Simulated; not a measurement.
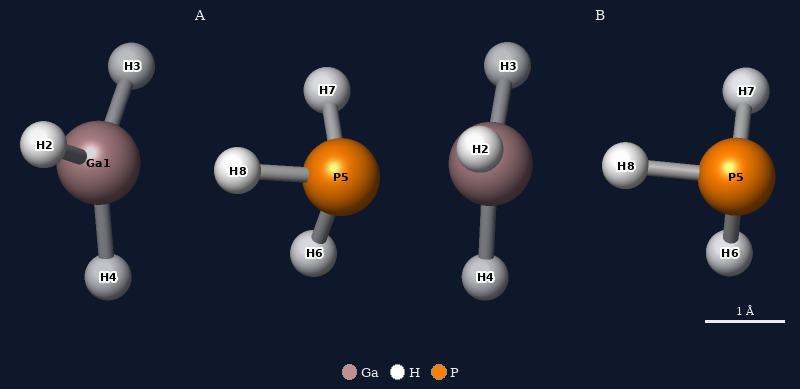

Two geometries of GaPH6, drawn at one scale. One is the start of a relaxation, the other its converged end. A ball-and-stick model, seen at a tilt.

The calculation used RKS PBE0/def2-SVP. Settings: no spin polarisation; force threshold 0.03 eV/Å; at most 50 steps.

Which geometry has the lower energy?

Answer. Structure A is the relaxed one. The run was meant to prepare an end point of a later path (reaction) calculation, from a guessed geometry; whether the relaxed structure still is that end point isn't judged here. The largest move after the best rigid fit is that of H2, 0.48 Å. Largest moves by element: H 0.48 Å, P 0.20 Å, Ga 0.13 Å. Among the contacts that change: Ga1–P5 3.486 → 3.341 Å, P5–H8 1.431 → 1.435 Å. Over 6 geometry steps the energy falls by 11.8 kJ/mol. Largest force component: 0.39 eV/Å at the start, 0.0053 eV/Å at the end.

Timing: the PBE0/def2-SVP relaxation behind this (8 atoms in its input) needed 24 s on one thread of Arm Neoverse V1, with a peak memory of 0.16 GiB. The host was shared with other jobs. The program was a development build.
